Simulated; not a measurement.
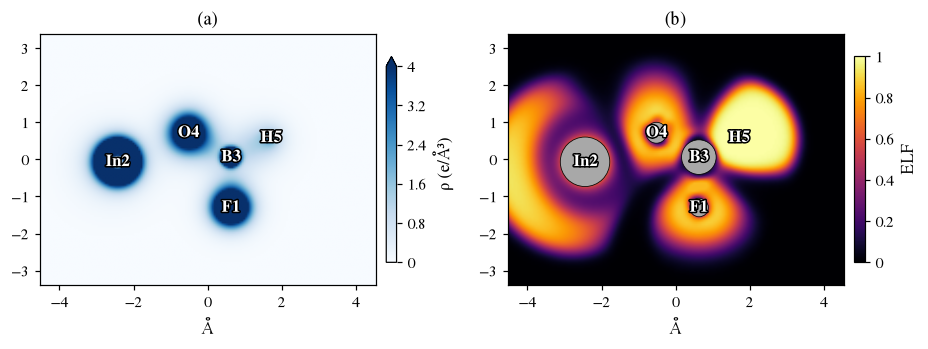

BFHInO. (a) electron density; (b) ELF on the molecular plane. Grey discs cover the atomic cores in the ELF map.

Geometry: PBE0-D4/def2-TZVP; core potentials replace the inner electrons of In.

Level of theory: RKS PBE0-D4/def2-TZVPP.

Input

```
crystal:
  periodic: [false, false, false]
  atoms:
    - {symbol: F, position_ang: [-1.331287, 0.148222, -0.517165]}
    - {symbol: In, position_ang: [0.362073, -2.067162, 1.273856]}
    - {symbol: B, position_ang: [-0.037289, 0.522630, -0.330058]}
    - {symbol: O, position_ang: [0.780774, -0.246520, 0.362770]}
    - {symbol: H, position_ang: [0.275629, 1.569129, -0.830802]}
basis:
  gaussian: {orbitals: def2-TZVPP}
hamiltonian: {xc: pbe0, dispersion: d4}
output: {orbitals: {seedname: orbitals}}
```

Launched as:

```sh
dft run in.yaml --threads 2 --pin off --events-out ev --progress --plain --max-ram 4352MiB
```

Q: Interpret the plot.

A: The plane passes through F, In, B, O and H nuclei.
B–O (1.32 Å): the density is about 2.3 e/Å³ at the midpoint; the ELF peaks at about 0.85 between the atoms; a short, strongly polar bond.
B–F (1.36 Å): the density is about 2 e/Å³ at the midpoint; the ELF peaks at about 0.85 between the atoms, as expected for a shared but strongly polarised pair.
In–O (2.08 Å): ρ is about 0.62 e/Å³ halfway; the ELF peaks at about 0.85 in the valence shell of O, 0.6 Å from its nucleus, and drops to about 0.15 between the two atoms.
B–H (1.20 Å): ρ at the midpoint is about 1.3 e/Å³; the ELF climbs to about 1 towards the hydrogen, as it does in any bond to H: an ordinary covalent bond to hydrogen.
The ELF also peaks beside F1 and O4, away from the bonds: lone-pair regions.

Timing: the PBE0-D4/def2-TZVPP single point behind this (5 atoms in its input) needed 0.8 s (wall time) on 2 threads of AMD EPYC 9R45. The host was shared, and the program was a development build.
